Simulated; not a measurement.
## Single-point calculation, with input and output: ThRh₂Si₂

- system: ThRh₂Si₂ (5 atoms in the cell)
- method: DFT, PBE, plane waves, PAW, spin-orbit coupling

The structure was built on a prototype by a generator; it need not be a known phase. Figures and captions count atoms from 1; the log counts them from 0 in places.

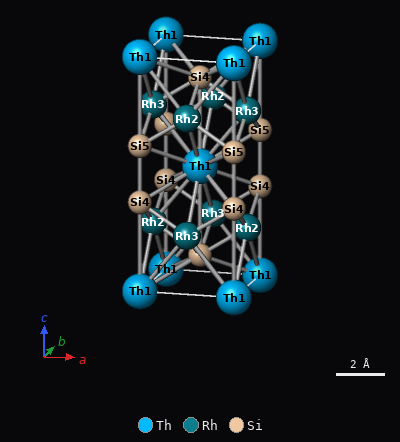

Figure 1. The structure as given in the input (ball-and-stick view of the cell 2 times as large as that of the calculation, set on its symmetry axes, seen slightly off an axis; atoms are numbered from 1 in the order of the input).

## Input
```yaml
crystal:
  lattice:
    - [-2.0386669435, 2.0386669435, 5.0376995492]
    - [2.0386669435, -2.0386669435, 5.0376995492]
    - [2.0386669435, 2.0386669435, -5.0376995492]
  atoms:
    - { symbol: Th, position: [0.0, 0.0, 0.0] }
    - { symbol: Rh, position: [0.75, 0.25, 0.5] }
    - { symbol: Rh, position: [0.25, 0.75, 0.5] }
    - { symbol: Si, position: [0.3795105538, 0.3795105538, 0.0] }
    - { symbol: Si, position: [0.6204894462, 0.6204894462, 0.0] }
basis:
  ecutwfc: 420
  ecutrho_ratio: 4
kpoints:
  mp_grid: { grid: [10, 10, 10] }
hamiltonian:
  xc: pbe
scf:
  occupations: { method: gaussian, width: 0.05 }
  n_extra_bands: 32
output:
  forces: true
  stress: true
magnetization:
  noncollinear: true
  spin_orbit: true
```

Command:
```bash
dft run input.yaml --threads 8 --pin off --max-ram 15360MiB --backend cpu --events-out ev --progress --plain --runs-dir out
```

## Log
```
basis.fft_grid_basis auto: the FFT boxes are laid along the combinations [[1, 0, 1], [0, 1, 1], [0, 0, 1]] of the cell's own vectors, 4.077, 4.077 and 5.804 Å long. The dense box has 30×30×40 points. Along the cell's own vectors, as sized, it would have 40×40×40, 1.78 times as many. Of the 16 symmetry operations that the crystal satisfies within crystal.symmetry.tolerance (time reversal apart; of a slab, those that keep its plane) the dense box along the cell's own vectors carries 16, and the one as laid loses 12 of those. basis.fft_grid_basis: typed keeps the cell's own vectors: state it where this run's energies or levels are differenced outside the engine with another run's, or held beside a run that keeps those vectors.
scf.n_extra_bands = 32 over 54 filled bands (N_el = 54.0): the run solves 86 bands
Engine: dft, x86_64-unknown-linux-gnu
Pseudopotentials: kind: paw_fr
Pseudopotential: Th, paw_fr, valence charge 12, recommended cutoff 420 eV (normal), Th.paw#standard-fr
Pseudopotential: Rh, paw_fr, valence charge 17, recommended cutoff 420 eV (normal), Rh.paw#standard-fr
Pseudopotential: Si, paw_fr, valence charge 4, recommended cutoff 420 eV (normal), Si.paw#standard-fr
Functional definition: PBE
  parameter kappa = 0.804
  parameter beta = 0.06672455060314922
  exchange = pbe_x(kappa = kappa, mu = beta*pi^2/3)
  correlation = pbe_c(beta = beta)
non-collinear run that drives no moment, with spin-orbit: no starting moment large enough to seed its density (crystal.atoms[].spin), no starting occupations that ask for one, no magnetisation constraint and no magnetic field, so the semilocal B_xc is pinned to zero
Crystal: 5 atoms, lattice volume = 83.750 Å³
Basis set: ecut = 420 eV, 1653 PW (Γ), FFT grids on a1+a3, a2+a3, a3, exchange–correlation on 60×60×80 points (8 copies of the dense FFT grid, shifted against one another)
Bands: 86, of which v1, the nominal top of the filled ones, is band 54 counted from 1 (53 counted from 0)
Symmetry: 16 space group operations + 16 with time reversal
Magnetic group: BNS 139.532 (UNI 1192), of the structure as read, at distance tolerance 4.4e-5 Å
k-points: 102 of 1000
Projection manifold: j_resolved (fully-relativistic pseudo-atomic orbitals)
Non-local potential: Th, projectors of the file, l = 0: 3, l = 1: 4, l = 2: 4, l = 3: 6
Non-local potential: Rh, projectors of the file, l = 0: 3, l = 1: 4, l = 2: 4, l = 3: 2
Non-local potential: Si, projectors of the file, l = 0: 2, l = 1: 4, l = 2: 4
PAW form: soft (Blöchl's): semilocal exchange-correlation on the pseudo side does not see the compensation charge
PAW one-centre angular grid: Th, 590 points (default); XC on 64 Gauss nodes
PAW one-centre angular grid: Rh, 590 points (default); XC on 96 Gauss nodes
PAW one-centre angular grid: Si, 110 points (default); XC on 64 Gauss nodes
Initial density: superposition of atomic densities (chi_scale 0.1, normalization cell, long waves kept (reshape's long-wave potential 0.00 eV rms))
Initial wavefunctions: pseudopotential atomic-orbital guess
Functional: x = pbe(κ = 0.804, μ = 0.2195149727645171), c = pbe(β = 0.06672455060314922)
SCF iter   1: F=—  HF=-27403.290229 eV  |F-HF|=—  |Δ(HF+E_count)|=         —  Δρ=2.50e-1  dr2=1.15e2  dr2_m=0.00e0 (ungated)  ethr=3.10e-3  |M|=0.00e0 ∫|m|=0.00e0 μB  |m|>n=0.0e0 m-floor=0.0e0 τ_xc=0.0e0  β_m=0.30  ⟨swp⟩=5.0  Hψ=19487  notcnv=0  defer=444
preconditioner: auto → Kerker (q_TF=auto, 2.536 Å⁻¹)  [metal: Δε(μ)=0.005 eV  Ē_g=8.027 eV  σ=0.050 eV  W_gap=0.05  n_scr=32 (ndim 8)  ℏωp=23.7 eV  f_vac=0.000  D(μ)=4.65/eV (n_scr^D=36)]
spin=Noncollinear: Kerker preconditioning applied to the charge; magnetization (m_x, m_y, m_z) channels mix plain (no charge-response kernel on spin).
SCF iter   2: F=—  HF=-27393.629033 eV  |F-HF|=—  |Δ(HF+E_count)|=    9.66e0  Δρ=4.31e-2  dr2=1.87e0  dr2_m=0.00e0 (ungated)  ethr=3.10e-3  |M|=0.00e0 ∫|m|=0.00e0 μB  |m|>n=0.0e0 m-floor=0.0e0 τ_xc=0.0e0  β_m=0.31  ⟨swp⟩=3.0  Hψ=8272  notcnv=0  defer=2696
SCF iter   3: F=—  HF=-27393.509233 eV  |F-HF|=—  |Δ(HF+E_count)|=   1.20e-1  Δρ=2.96e-2  dr2=7.38e-1  dr2_m=0.00e0 (ungated)  ethr=3.10e-3  |M|=0.00e0 ∫|m|=0.00e0 μB  |m|>n=0.0e0 m-floor=0.0e0 τ_xc=0.0e0  β_m=0.63  ⟨swp⟩=2.0  Hψ=5143  notcnv=0  defer=2732
SCF iter   4: F=—  HF=-27393.447510 eV  |F-HF|=—  |Δ(HF+E_count)|=   6.17e-2  Δρ=7.96e-3  dr2=7.49e-2  dr2_m=0.00e0 (ungated)  ethr=1.37e-3  |M|=0.00e0 ∫|m|=0.00e0 μB  |m|>n=0.0e0 m-floor=0.0e0 τ_xc=0.0e0  β_m=0.70  ⟨swp⟩=2.1  Hψ=5198  notcnv=0  defer=2724
SCF iter   5: F=—  HF=-27393.425887 eV  |F-HF|=—  |Δ(HF+E_count)|=   2.16e-2  Δρ=2.30e-3  dr2=6.96e-3  dr2_m=0.00e0 (ungated)  ethr=1.39e-4  |M|=0.00e0 ∫|m|=0.00e0 μB  |m|>n=0.0e0 m-floor=0.0e0 τ_xc=0.0e0  β_m=0.85  ⟨swp⟩=2.9  Hψ=6097  notcnv=0  defer=2706
SCF iter   6: F=—  HF=-27393.423875 eV  |F-HF|=—  |Δ(HF+E_count)|=   2.01e-3  Δρ=6.23e-4  dr2=2.60e-4  dr2_m=0.00e0 (ungated)  ethr=1.29e-5  |M|=0.00e0 ∫|m|=0.00e0 μB  |m|>n=0.0e0 m-floor=0.0e0 τ_xc=0.0e0  β_m=0.89  ⟨swp⟩=2.0  Hψ=5281  notcnv=0  defer=2706
SCF iter   7: F=—  HF=-27393.423865 eV  |F-HF|=—  |Δ(HF+E_count)|=   1.05e-5  Δρ=2.49e-4  dr2=8.77e-5  dr2_m=0.00e0 (ungated)  ethr=4.81e-7  |M|=0.00e0 ∫|m|=0.00e0 μB  |m|>n=0.0e0 m-floor=0.0e0 τ_xc=0.0e0  β_m=0.94  ⟨swp⟩=1.1  Hψ=3144  notcnv=0  defer=2706
SCF iter   8: F=—  HF=-27393.423849 eV  |F-HF|=—  |Δ(HF+E_count)|=   1.51e-5  Δρ=9.82e-5  dr2=2.17e-5  dr2_m=0.00e0 (ungated)  ethr=1.62e-7  |M|=0.00e0 ∫|m|=0.00e0 μB  |m|>n=0.0e0 m-floor=0.0e0 τ_xc=0.0e0  β_m=0.97  ⟨swp⟩=1.5  Hψ=4418  notcnv=0  defer=2706
SCF iter   9: F=—  HF=-27393.423846 eV  |F-HF|=—  |Δ(HF+E_count)|=   3.63e-6  Δρ=4.68e-5  dr2=4.60e-6  dr2_m=0.00e0 (ungated)  ethr=4.02e-8  |M|=0.00e0 ∫|m|=0.00e0 μB  |m|>n=0.0e0 m-floor=0.0e0 τ_xc=0.0e0  β_m=0.98  ⟨swp⟩=2.0  Hψ=3464  notcnv=0  defer=2706
SCF iter  10: F=—  HF=-27393.423845 eV  |F-HF|=—  |Δ(HF+E_count)|=   7.12e-7  Δρ=1.30e-5  dr2=1.65e-7  dr2_m=0.00e0 (ungated)  ethr=8.52e-9  |M|=0.00e0 ∫|m|=0.00e0 μB  |m|>n=0.0e0 m-floor=0.0e0 τ_xc=0.0e0  β_m=0.99  ⟨swp⟩=2.0  Hψ=4168  notcnv=0  defer=2706
SCF iter  11: F=-27393.423845 eV  HF=-27393.423845 eV  |F-HF|=2.55e-10  |Δ(HF+E_count)|=   1.97e-8  Δρ=1.30e-6  dr2=9.50e-10  dr2_m=0.00e0 (ungated)  ethr=1.85e-10  |M|=0.00e0 ∫|m|=0.00e0 μB  |m|>n=0.0e0 m-floor=0.0e0 τ_xc=0.0e0  ⟨swp⟩=3.8  Hψ=10501  notcnv=0
SCF 1 converged in 11 iterations: F = -27393.423845 eV  dr2 = 9.50e-10
  greatest PAW one-centre occupation: 1.000 electrons in one spin orbital (limit 2), on the Rh atom at site 2 (counted from 0), in its partial waves of l = 0
```

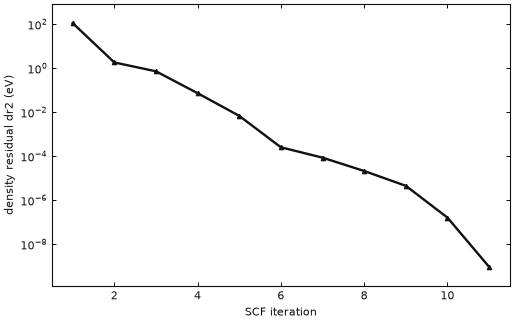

Figure 2. Convergence of the self-consistent field: density residual dr2 against the SCF iteration. The residual falls at every step.

```
SCF converged after 11 iterations
Magnetization: |M| = 0.0000 μB,  M = (+0.0000, +0.0000, +0.0000) μB
Absolute magnetization: 0.0000 μB (∫|m|)
  site 0: m = (+0.0000, +0.0000, +0.0000) μB, |m| = 0.0000 μB  (R = 1.29 Å)
  site 1: m = (+0.0000, +0.0000, +0.0000) μB, |m| = 0.0000 μB  (R = 1.00 Å)
  site 2: m = (+0.0000, +0.0000, +0.0000) μB, |m| = 0.0000 μB  (R = 1.00 Å)
  site 3: m = (+0.0000, +0.0000, +0.0000) μB, |m| = 0.0000 μB  (R = 1.00 Å)
  site 4: m = (+0.0000, +0.0000, +0.0000) μB, |m| = 0.0000 μB  (R = 1.00 Å)
Free energy (F): -27393.423845 eV
Harris-Foulkes:  -27393.423845 eV  (|F-HF|=2.55e-10)
Internal energy: -27393.420611 eV  (E = F + TS)
E sigma→0 (E₀):  -27393.422228 eV
Entropy (-TS):   -0.003234 eV (-0.647 meV/atom)
Fermi energy:    17.066826 eV
--- Per-component energies (eV) ---
  E_band       = -258.495235
  E_kinetic    = 1467.604221
  E_local      = -5221.286288  (includes V_loc(G=0)·N_el)
  E_nonlocal   = 911.115935
  E_hartree    = 2007.337226
  E_xc         = -951.041262
  E_vxc        = -837.495857  (∫ρ·V_xc dr)
  E_paw        = -20318.975483  (= ΣΔE_a)
  E_vpaw       = -593.109011  (= ΣTr[D̂ρ^β])
  E_aug_tail   = 0.001745  (compensation charges beyond the density's cutoff)
  E_ewald      = -5288.176706
  E_smearing   = -0.003234  (= −TS)
  E_closure    = 0.000000  (closes the sum)
  Σ components = -27393.423845   (vs F -27393.423845, Δ=0.00e0)
--- Forces (eV/Å), atoms counted from 1 ---
  atom   1  Th     0.00000000     0.00000000     0.00000000
  atom   2  Rh     0.00000000     0.00000000     0.00000000
  atom   3  Rh     0.00000000    -0.00000000     0.00000000
  atom   4  Si     0.00000000    -0.00000000     0.00979756
  atom   5  Si     0.00000000     0.00000000    -0.00979756
  max |Σ_I F_I| component: 5.20e-18 eV/Å
--- Stress (GPa, compression-positive) ---
        4.825708       0.000000       0.000000
        0.000000       4.825708      -0.000000
        0.000000      -0.000000       4.757840
  P = ⅓ Tr σ = 4.8031 GPa (48.031 kbar)
```

## Key numbers

```json
{"quantity": "outcome", "value": "converged"}
{"quantity": "space group (tolerance 0.01 Å)", "value": "I4/mmm (139)"}
{"quantity": "electrons treated", "value": "54"}
{"quantity": "free energy", "value": "−27393.4238 eV"}
{"quantity": "Fermi energy", "value": "17.067 eV"}
{"quantity": "net moment of the cell", "value": "0.00 μB"}
{"quantity": "integrated absolute moment", "value": "0.00 μB"}
{"quantity": "pressure", "value": "4.80 GPa"}
{"quantity": "largest force (length of the vector)", "value": "0.010 eV/Å"}
{"quantity": "hardware", "value": "8 threads of Intel Xeon (Sapphire Rapids), 64 GiB of memory available, shared host"}
{"quantity": "wall time", "value": "17 s (CPU time 2 min)"}
{"quantity": "peak memory", "value": "1.9 GiB"}
```

## Remarks

Settings chosen away from the usual ones: scf.n_extra_bands = 32.
